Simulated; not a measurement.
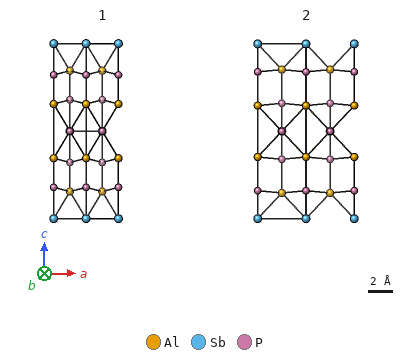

Two geometries of crystalline Al2SbP3 (built on the Sr2PdO3-71 type type), drawn at one scale. One is the start of a relaxation, the other its converged end. Style: ball-and-stick. Shown: the conventional cell (2 times the calculation's cell), repeated 2 × 1 × 1 with one cell outlined, along the b axis. Lengths and directions refer to the drawn axes.

Level of theory: DFT, PBEsol, plane waves, PAW. (plane-wave cutoff 420 eV; k-point mesh 6 × 6 × 6; occupations fermi dirac; smearing width 0.03 eV; no spin polarisation; cell and atoms relaxed; force threshold 0.01 eV/Å; at most 120 steps)

Which of the two is the end point?

Structure 1 is the relaxed one. The largest moves relative to the cell, 0.28 Å, are those of P atoms. By element the largest moves are P 0.28 Å, Al 0.12 Å. Sb stays in place. The drawn cell changes as follows: a 4.148 → 2.781 Å (−32.9 %), b 4.693 → 5.097 Å (+8.6 %), c 15.010 → 15.036 Å (+0.2 %); the volume changes by −27.0 %. Some distances before and after: Sb–Sb 4.148 → 2.781 Å, P–P 4.148 → 2.781 Å, Al–P 2.894 → 2.498 Å, Al–P 3.028 → 2.713 Å. The space group stays Immm (No. 71). Over 12 accepted moves (14 points after the start) the energy falls by 3.730 eV per cell of the calculation. The largest force component goes from 2.1 to 0.00073 eV/Å. The pressure goes from −2.98 to −0.01 GPa. At 2 points the geometry stayed and the basis and grid were re-selected for the new cell (energy shift of 0.6 meV per cell of the calculation at most each time).

Timing: the PBEsol relaxation behind this (6 atoms in its input) took 62 s on 2 threads of Arm Neoverse V1, with a peak memory of 0.48 GiB. Launch command: `dft run input.yaml --threads 2 --pin off --max-ram 2211MiB --backend cpu --events-out ev --progress --plain --runs-dir out`. The host was shared with other jobs. The program was a development build.
